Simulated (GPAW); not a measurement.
**Ballistic transport through a Ga chain with a Si atom bridging one bond, from relaxation to T(E)**

How well does a Ga chain with a Si atom bridging one bond conduct once its atoms have relaxed, and how much do cheaper levels lose?

Method: GPAW LCAO, PAW setups; relaxation of the junction within the symmetry of its start, lead ends held, in the first sound run; inputs show where later runs differ, in GPAW 26.7.0.

### 1. The structure

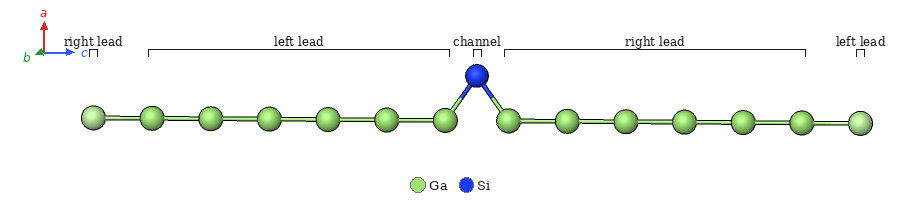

The starting structure, seen from the side, with the c axis across the page (gallium green, silicon blue). Some periodic images of atoms are drawn too.

The cell holds 13 atoms: 12 Ga and 1 Si. Cell: a = 9.000 Å, b = 9.000 Å, c = 30.800 Å, α = 90.0°, β = 90.0°, γ = 90.0°. Regions: left lead, 6 atoms (6 Ga); channel, 1 atom (1 Si); right lead, 6 atoms (6 Ga). Vacuum lies along a and b. The structure is stacked along c, and the current runs across the ab planes.

Coordinates:

```cif
data_structure
_symmetry_space_group_name_H-M 'P 1'
_symmetry_Int_Tables_number 1
_cell_length_a 9.0000
_cell_length_b 9.0000
_cell_length_c 30.8000
_cell_angle_alpha 90.000
_cell_angle_beta 90.000
_cell_angle_gamma 90.000
_cell_volume 2494.80
loop_
_atom_site_label
_atom_site_type_symbol
_atom_site_fract_x
_atom_site_fract_y
_atom_site_fract_z
_atom_site_occupancy
Ga1 Ga 0.50000 0.50000 0.04140 1
Ga2 Ga 0.50000 0.50000 0.12419 1
Ga3 Ga 0.50000 0.50000 0.20698 1
Ga4 Ga 0.50000 0.50000 0.28977 1
Ga5 Ga 0.50000 0.50000 0.37256 1
Ga6 Ga 0.50000 0.50000 0.45536 1
Si7 Si 0.71406 0.50000 0.50000 1
Ga8 Ga 0.50000 0.50000 0.54464 1
Ga9 Ga 0.50000 0.50000 0.62744 1
Ga10 Ga 0.50000 0.50000 0.71023 1
Ga11 Ga 0.50000 0.50000 0.79302 1
Ga12 Ga 0.50000 0.50000 0.87581 1
Ga13 Ga 0.50000 0.50000 0.95860 1
```

### 2. Relaxation

Transmission follows bond lengths closely, so the atoms between the held lead ends are relaxed first, within whatever symmetry the start has.

Contents of run.py:

```python
import json
from ase import Atoms
from ase.constraints import FixAtoms
from ase.optimize import BFGS
from gpaw import GPAW, FermiDirac

device = Atoms(
    ['Ga', 'Ga', 'Ga', 'Ga', 'Ga', 'Ga', 'Si', 'Ga', 'Ga', 'Ga', 'Ga', 'Ga', 'Ga'],
    positions=[
        [4.50000, 4.50000, 1.27500],
        [4.50000, 4.50000, 3.82500],
        [4.50000, 4.50000, 6.37500],
        [4.50000, 4.50000, 8.92500],
        [4.50000, 4.50000, 11.47500],
        [4.50000, 4.50000, 14.02500],
        [6.42655, 4.50000, 15.40000],
        [4.50000, 4.50000, 16.77500],
        [4.50000, 4.50000, 19.32500],
        [4.50000, 4.50000, 21.87500],
        [4.50000, 4.50000, 24.42500],
        [4.50000, 4.50000, 26.97500],
        [4.50000, 4.50000, 29.52500]],
    cell=[[9.0, 0.0, 0.0], [0.0, 9.0, 0.0], [0.0, 0.0, 30.8]],
    pbc=True)

device.set_constraint(FixAtoms([0, 1, 2, 3, 4, 8, 9, 10, 11, 12]))
device.calc = GPAW(mode='lcao', basis='dzp', xc='PBE', h=0.18,
                   kpts={'size': (1, 1, 3), 'gamma': True},
                   symmetry={'tolerance': 1e-3, 'extra_ids': [1, 1, 1, 1, 1, 0, 0, 0, 1, 1, 1, 1, 1]},
                   occupations=FermiDirac(0.1), maxiter=250,
                   mixer=dict(beta=0.1, nmaxold=8, weight=100.0),
                   convergence=dict(density=0.0001), txt='relax.txt')
path = []
opt = BFGS(device, maxstep=0.15)
opt.attach(lambda: path.append((device.get_potential_energy(), device.positions.tolist(), device.get_forces().tolist())))
relaxed = bool(opt.run(fmax=0.05, steps=50))
json.dump(dict(relaxed=relaxed, path=path, positions=device.positions.tolist(), moments=device.get_magnetic_moments().tolist(),
               forces=device.get_forces(apply_constraint=False).tolist()), open('result.json', 'w'))
```

Launch:

```sh
$ OMP_NUM_THREADS=1 OPENBLAS_NUM_THREADS=1 python run.py
```

What it wrote:

```text
Step          Energy          fmax
BFGS:    0      -22.187450        0.351856
BFGS:    1      -22.190734        0.301727
BFGS:    2      -22.201235        0.236266
BFGS:    3      -22.202797        0.233837
BFGS:    4      -22.207581        0.120770
BFGS:    5      -22.208542        0.044315
```

Wall time 3.9 min (1 thread of Arm Neoverse V1, shared host); peak memory 1.4 GiB.

Step by step:

| step | energy less that of the first step (eV) | largest force (eV/Å) |
| --- | --- | --- |
| 1 | 0.0000 | 0.3519 |
| 2 | -0.0036 | 0.3017 |
| 3 | -0.0158 | 0.2363 |
| 4 | -0.0178 | 0.2338 |
| 5 | -0.0243 | 0.1208 |
| 6 | -0.0257 | 0.0443 |

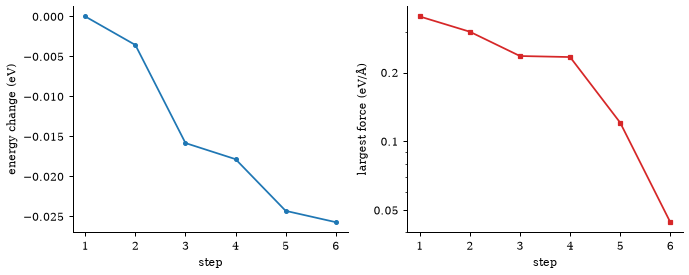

Energy and largest force along the relaxation.

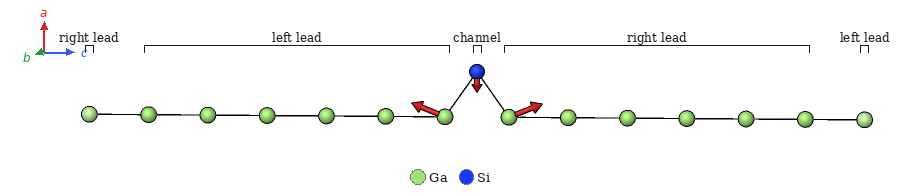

Displacements in the relaxation, exaggerated; the longest in the cell stands for 0.07 Å. Some periodic images of atoms are drawn too.

The atoms that moved most (Å):

| atom | dx | dy | dz | length |
| --- | --- | --- | --- | --- |
| Ga6 | 0.026 | 0.000 | -0.064 | 0.069 |
| Ga8 | 0.026 | 0.000 | 0.064 | 0.069 |
| Si7 | -0.034 | 0.000 | 0.000 | 0.034 |

The relaxation lowered the energy of the cell by 0.0257 eV (energies extrapolated to zero smearing; the optimiser's log prints free energies). The largest force left on a free atom is 0.044 eV/Å.

### 3. Double-zeta polarised basis

The script solves lead and junction separately, takes H and S in the orbital basis, and joins semi-infinite leads through their self-energies; the dzp basis is the working standard.

This step: GPAW LCAO, PAW setups; Landauer transmission from Green's functions with principal layers (ASE), zero bias (GPAW 26.7.0).

Contents of run.py:

```python
import json
import numpy as np
from ase import Atoms
from ase.transport.calculators import TransportCalculator
from gpaw import GPAW, FermiDirac
from gpaw.lcao.tools import get_lcao_hamiltonian
from scipy.linalg import eigh

# The junction with lead layers at both ends, along the third cell vector
device = Atoms(
    ['Ga', 'Ga', 'Ga', 'Ga', 'Ga', 'Ga', 'Si', 'Ga', 'Ga', 'Ga', 'Ga', 'Ga', 'Ga'],
    positions=[
        [4.50000, 4.50000, 1.27500],
        [4.50000, 4.50000, 3.82500],
        [4.50000, 4.50000, 6.37500],
        [4.50000, 4.50000, 8.92500],
        [4.50000, 4.50000, 11.47500],
        [4.52568, 4.50000, 13.96108],
        [6.39276, 4.50000, 15.40000],
        [4.52568, 4.50000, 16.83892],
        [4.50000, 4.50000, 19.32500],
        [4.50000, 4.50000, 21.87500],
        [4.50000, 4.50000, 24.42500],
        [4.50000, 4.50000, 26.97500],
        [4.50000, 4.50000, 29.52500]],
    cell=[[9.0, 0.0, 0.0], [0.0, 9.0, 0.0], [0.0, 0.0, 30.8]],
    pbc=True)

# One principal layer of the lead: the first 3 atoms of the device
lead = Atoms(
    ['Ga', 'Ga', 'Ga'],
    positions=[
        [4.50000, 4.50000, 1.27500],
        [4.50000, 4.50000, 3.82500],
        [4.50000, 4.50000, 6.37500]],
    cell=[[9.0, 0.0, 0.0], [0.0, 9.0, 0.0], [0.0, 0.0, 7.65]],
    pbc=True)

settings = dict(mode='lcao', basis='dzp', xc='PBE', h=0.2,
                occupations=FermiDirac(0.1), maxiter=250,
                mixer=dict(beta=0.1, nmaxold=8, weight=100.0),
                convergence=dict(density=0.0001))
energies = np.arange(-2, 2 + 1e-9, 0.025)
eta = 0.0001
n1, n2 = 1, 1
# k and -k transmit alike, so half of the mesh across the current serves
mesh = [(i, j) for i in range(n1) for j in range(n2) if (i, j) <= (-i % n1, -j % n2)]
weights = np.array([1 if (i, j) == (-i % n1, -j % n2) else 2 for i, j in mesh]) / (n1 * n2)

# [... helper functions left out ...]
fermi_lead = ground_state(lead, (1, 1, 15), 'lead.txt')
fermi_device = ground_state(device, (1, 1, 3), 'device.txt')
# [... loop over the mesh left out, but for ...]
        # Shift the lead onto the potential of the device's first layer
        shift = ((H[:, 0, 0] - H0[:, 0, 0]) / S0[0, 0]).real.mean()
# [...]
kT = 8.617333e-5 * 300
bias = [0.1, 0.2, 0.5, 1.0, 1.5, 2.0]
# [... integrals and printing left out ...]
```

What it wrote:

```text
basis functions: device 169, principal layer 39
Fermi level: lead -2.8498 eV, device -2.8504 eV; lead shifted by -0.0124 eV
largest coupling past the next layer 6.03e-05 eV, largest misfit of the first layer 0.034 eV
  E-E_F (eV)   T (one spin)  [channel counts left out]
    -2.000    6.5561e-01
    -1.975    6.5322e-01
    -1.950    6.5037e-01
    -1.925    6.4703e-01
    -1.900    6.4315e-01
    -1.875    6.3869e-01
    -1.850    6.3358e-01
    -1.825    6.2773e-01
    -1.800    6.2102e-01
    -1.775    6.1330e-01
    -1.750    6.0436e-01
    -1.725    5.9389e-01
    -1.700    5.8147e-01
    -1.675    5.6642e-01
    -1.650    5.4769e-01
    -1.625    5.2348e-01
[...]
1.825    1.3909e+00
     1.850    1.3838e+00
     1.875    1.3764e+00
     1.900    1.3687e+00
     1.925    1.3607e+00
     1.950    1.3525e+00
     1.975    1.3440e+00
     2.000    1.3352e+00
conductance at 300 K: 1.1971 G0 a cell; thermopower -1.103 uV/K
current from the zero-bias T(E) at 0.1 V: 9.2393 uA
current from the zero-bias T(E) at 0.2 V: 18.25 uA
current from the zero-bias T(E) at 0.5 V: 41.149 uA
current from the zero-bias T(E) at 1.0 V: 65.877 uA
current from the zero-bias T(E) at 1.5 V: 93.223 uA
current from the zero-bias T(E) at 2.0 V: 127.09 uA
```

Run time: 47 s. Hardware: 1 thread; peak memory 1 GiB.

This step gave:

| Property | Result |
| --- | --- |
| conductance | 1.197 G₀ |
| largest coupling past the next principal layer | 6.03e-5 eV |
| largest misfit of the first principal layer | 0.03415 eV |
| shift that aligns the lead | -0.01242 eV |
| basis functions of the junction | 169 |
| basis functions of a principal layer | 39 |
| transmission at the Fermi level (one spin) | 1.209 |

One spin. Transmission, zone mean against energy, zero at the Fermi level:

| energy (eV) | transmission, zone mean |
| --- | --- |
| -2.0000 | 0.656 |
| -1.7500 | 0.604 |
| -1.5000 | 3.7e-6 |
| -1.4250 | 0.931 |
| -1.2500 | 0.641 |
| -1.0000 | 0.475 |
| -0.7500 | 0.264 |
| -0.5000 | 0.0241 |
| -0.2500 | 0.452 |
| 0.0000 | 1.21 |
| 0.2500 | 1.14 |
| 0.5000 | 1.21 |
| 0.7500 | 1.33 |
| 1.0000 | 1.41 |
| 1.2500 | 1.46 |
| 1.3500 | 1.46 |
| 1.5000 | 1.45 |
| 1.7500 | 1.41 |
| 2.0000 | 1.34 |

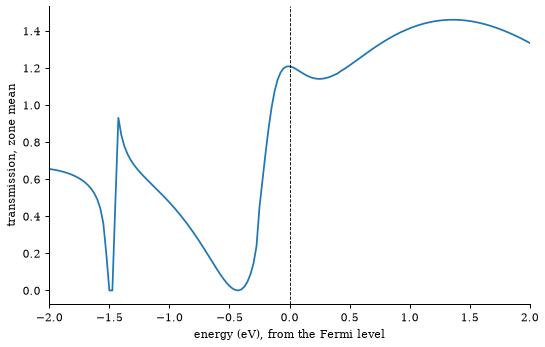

Transmission, zone mean, plotted against energy.

Not self-consistent under bias; the bias window is split evenly. Current through one cell, from the zero-bias transmission against bias:

| bias (V) | current through one cell, from the zero-bias transmission (μA) |
| --- | --- |
| 0.100 | 9.24 |
| 0.200 | 18.2 |
| 0.500 | 41.1 |
| 1.000 | 65.9 |
| 1.500 | 93.2 |
| 2.000 | 127 |

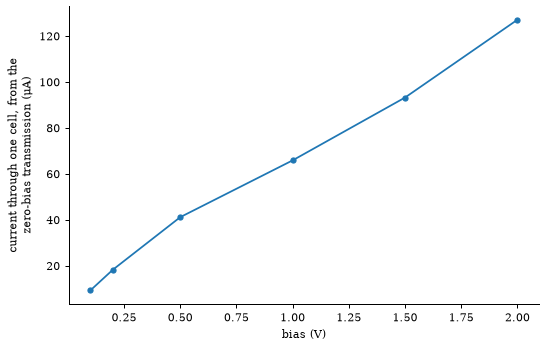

Current through one cell, from the zero-bias transmission, plotted against bias.

Table of transmission of the three most open eigenchannels by energy, zero at the Fermi level:

| energy (eV) | channel 1 | channel 2 | channel 3 |
| --- | --- | --- | --- |
| -2.000 | 0.656 | 1.3e-11 | 0 |
| -1.500 | 3.7e-6 | 1.2e-11 | 0 |
| -1.000 | 0.475 | 1.1e-11 | 0 |
| -0.500 | 0.0241 | 9.7e-12 | 0 |
| 0.000 | 0.563 | 0.475 | 0.171 |
| 0.500 | 0.744 | 0.466 | 0.00486 |
| 1.000 | 0.871 | 0.475 | 0.0686 |
| 1.500 | 0.910 | 0.439 | 0.105 |
| 2.000 | 0.921 | 0.300 | 0.114 |

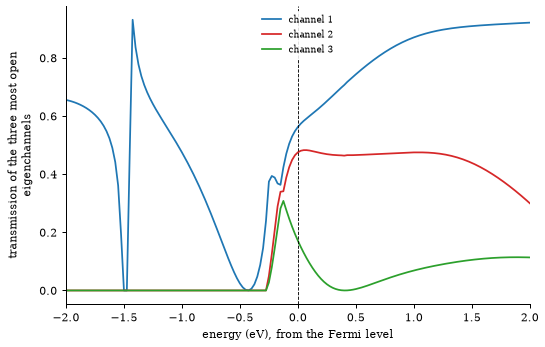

Transmission of the three most open eigenchannels, plotted against energy.

Couplings past the next layer reach 6.0e-5 eV, small enough to drop; the matrix elements of the cell's first layer differ from the bulk lead's by up to 0.034 eV. That layer keeps its own values in the calculation, and only beyond it is the lead taken as perfect. The Fermi levels of lead and junction count from different zeros of potential, one for each periodic cell; with both set to zero, the small remaining shift is what aligns them. By hand: G = 1.197 × 77.48 μS = 92.8 μS, a resistance of 10.8 kΩ; at 0.1 V a linear junction would pass 9.28 μA, and the integral over the bias window gives 9.24 μA.

### 4. Single-zeta polarised basis

The second zeta is dropped, the polarisation orbitals stay.

Edit run.py of step 3 so:

```diff
@@ -38,3 +38,3 @@
 
-settings = dict(mode='lcao', basis='dzp', xc='PBE', h=0.2,
+settings = dict(mode='lcao', basis='szp(dzp)', xc='PBE', h=0.2,
                 occupations=FermiDirac(0.1), maxiter=250,
```

What it wrote:

```text
basis functions: device 117, principal layer 27
Fermi level: lead -3.1746 eV, device -3.1941 eV; lead shifted by -0.0172 eV
largest coupling past the next layer 5.81e-05 eV, largest misfit of the first layer 0.034 eV
  E-E_F (eV)   T (one spin)  [channel counts left out]
    -2.000    4.8094e-01
    -1.975    4.6680e-01
    -1.950    4.5073e-01
    -1.925    4.3239e-01
    -1.900    4.1134e-01
    -1.875    3.8696e-01
    -1.850    3.5846e-01
    -1.825    3.2472e-01
    -1.800    2.8413e-01
    -1.775    2.3435e-01
    -1.750    1.7177e-01
    -1.725    9.0564e-02
    -1.700    2.2339e-06
    -1.675    2.0905e-07
    -1.650    1.1281e-07
    -1.625    8.9772e-08
[...]
1.825    1.3951e+00
     1.850    1.3893e+00
     1.875    1.3832e+00
     1.900    1.3769e+00
     1.925    1.3704e+00
     1.950    1.3636e+00
     1.975    1.3567e+00
     2.000    1.3495e+00
conductance at 300 K: 1.2411 G0 a cell; thermopower -1.152 uV/K
current from the zero-bias T(E) at 0.1 V: 9.5692 uA
current from the zero-bias T(E) at 0.2 V: 18.843 uA
current from the zero-bias T(E) at 0.5 V: 41.879 uA
current from the zero-bias T(E) at 1.0 V: 66.572 uA
current from the zero-bias T(E) at 1.5 V: 92.68 uA
current from the zero-bias T(E) at 2.0 V: 126.09 uA
```

The job ended after 41 s (1 thread; peak memory 1 GiB).

This step gave:

```yaml
conductance: 1.241 G₀
largest_coupling_past_the_next_principal_layer: 5.81e-5 eV
largest_misfit_of_the_first_principal_layer: 0.03421 eV
shift_that_aligns_the_lead: -0.01718 eV
basis_functions_of_the_junction: 117
basis_functions_of_a_principal_layer: 27
transmission_at_the_fermi_level_one_spin: 1.257
```

One spin. Table of transmission, zone mean by energy, zero at the Fermi level:

| energy (eV) | transmission, zone mean |
| --- | --- |
| -2.0000 | 0.481 |
| -1.7500 | 0.172 |
| -1.5000 | 7.0e-7 |
| -1.4000 | 0.998 |
| -1.2500 | 0.782 |
| -1.0000 | 0.517 |
| -0.7500 | 0.241 |
| -0.5000 | 0.00610 |
| -0.2500 | 0.424 |
| 0.0000 | 1.26 |
| 0.2500 | 1.15 |
| 0.5000 | 1.18 |
| 0.7500 | 1.29 |
| 1.0000 | 1.39 |
| 1.2500 | 1.44 |
| 1.4000 | 1.45 |
| 1.5000 | 1.45 |
| 1.7500 | 1.41 |
| 2.0000 | 1.35 |

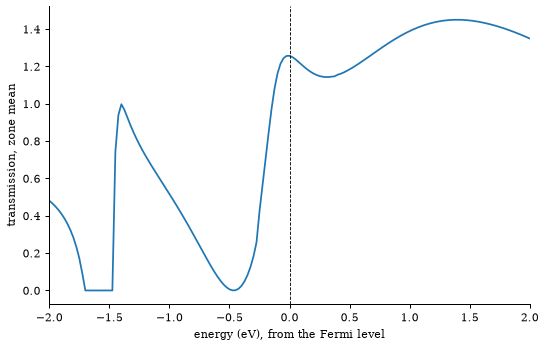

Transmission, zone mean, plotted against energy.

Not self-consistent under bias; the bias window is split evenly. Current through one cell, from the zero-bias transmission against bias:

| bias (V) | current through one cell, from the zero-bias transmission (μA) |
| --- | --- |
| 0.100 | 9.57 |
| 0.200 | 18.8 |
| 0.500 | 41.9 |
| 1.000 | 66.6 |
| 1.500 | 92.7 |
| 2.000 | 126 |

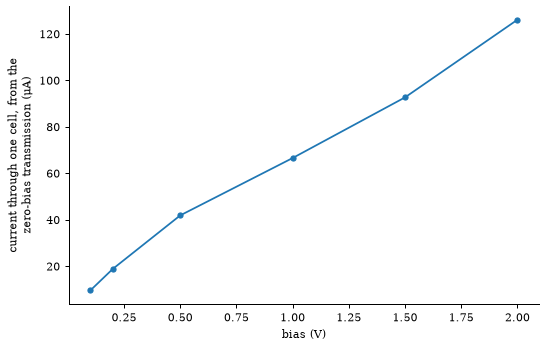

Current through one cell, from the zero-bias transmission, plotted against bias.

Table of transmission of the three most open eigenchannels by energy, zero at the Fermi level:

| energy (eV) | channel 1 | channel 2 | channel 3 |
| --- | --- | --- | --- |
| -2.000 | 0.481 | 0 | 0 |
| -1.500 | 7.0e-7 | 0 | 0 |
| -1.000 | 0.517 | 0 | 0 |
| -0.500 | 0.00610 | 2.0e-12 | 0 |
| 0.000 | 0.519 | 0.459 | 0.279 |
| 0.500 | 0.717 | 0.467 | 0.00102 |
| 1.000 | 0.863 | 0.485 | 0.0419 |
| 1.500 | 0.910 | 0.458 | 0.0778 |
| 2.000 | 0.929 | 0.336 | 0.0850 |

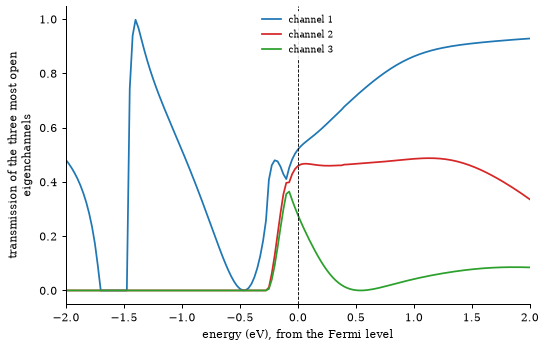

Transmission of the three most open eigenchannels against energy.

The conductance, 1.24 G₀, lies 3.7 % above that of the dzp run.

### 5. Minimal basis

One function for each valence shell of the setup, as for a first survey of a large system.

Edit run.py of step 4 so:

```diff
@@ -38,3 +38,3 @@
 
-settings = dict(mode='lcao', basis='szp(dzp)', xc='PBE', h=0.2,
+settings = dict(mode='lcao', basis='sz(dzp)', xc='PBE', h=0.2,
                 occupations=FermiDirac(0.1), maxiter=250,
```

What it wrote:

```text
basis functions: device 52, principal layer 12
Fermi level: lead -3.2329 eV, device -3.2713 eV; lead shifted by -0.0215 eV
largest coupling past the next layer 5.75e-05 eV, largest misfit of the first layer 0.038 eV
  E-E_F (eV)   T (one spin)  channels
    -2.000    4.0666e-01    1.0000
    -1.975    3.8978e-01    1.0000
    -1.950    3.7036e-01    1.0000
[...]
1.975    1.3265e+00    3.0000
     2.000    1.3195e+00    3.0000
conductance at 300 K: 1.2423 G0 a cell; thermopower -0.6625 uV/K
current from the zero-bias T(E) at 0.1 V: 9.5736 uA
current from the zero-bias T(E) at 0.2 V: 18.826 uA
current from the zero-bias T(E) at 0.5 V: 41.617 uA
current from the zero-bias T(E) at 1.0 V: 65.669 uA
current from the zero-bias T(E) at 1.5 V: 89.94 uA
current from the zero-bias T(E) at 2.0 V: 120.76 uA
```

Wall time 25 s (1 thread); peak memory 0.93 GiB.

This step gave:

* conductance: 1.242 G₀
* largest coupling past the next principal layer: 5.75e-5 eV
* largest misfit of the first principal layer: 0.03778 eV
* shift that aligns the lead: -0.02154 eV
* basis functions of the junction: 52
* basis functions of a principal layer: 12
* transmission at the Fermi level (one spin): 1.259
* open channels of the lead at the Fermi level (one spin): 3

One spin. Transmission, zone mean against energy, zero at the Fermi level:

| energy (eV) | transmission, zone mean |
| --- | --- |
| -2.000 | 0.407 |
| -1.800 | 0.149 |
| -1.600 | 2.2e-7 |
| -1.475 | 0.998 |
| -1.400 | 0.861 |
| -1.200 | 0.606 |
| -1.000 | 0.416 |
| -0.800 | 0.218 |
| -0.600 | 0.0382 |
| -0.400 | 0.0412 |
| -0.200 | 0.697 |
| -0.025 | 1.26 |
| 0.000 | 1.26 |
| 0.200 | 1.14 |
| 0.400 | 1.11 |
| 0.600 | 1.17 |
| 0.800 | 1.27 |
| 1.000 | 1.35 |
| 1.200 | 1.40 |
| 1.400 | 1.42 |
| 1.600 | 1.41 |
| 1.800 | 1.37 |
| 2.000 | 1.32 |

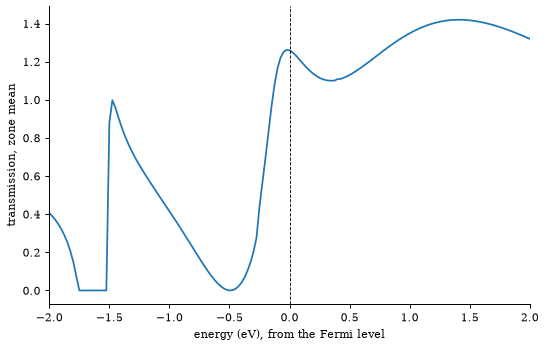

Transmission, zone mean against energy.

The conductance, 1.24 G₀, lies 3.8 % above that of the dzp run.

[end of part 1 of 2]

[Logs are printed without paths, hosts, clocks, repeated set-up lines and the standing remarks that a program may print on its own settings, such as how far it seeks lower states.]

[Hosts, paths, dates, database ids (printed as entryN), source tags and the programs' standing remarks are cut or masked in the printed files.]
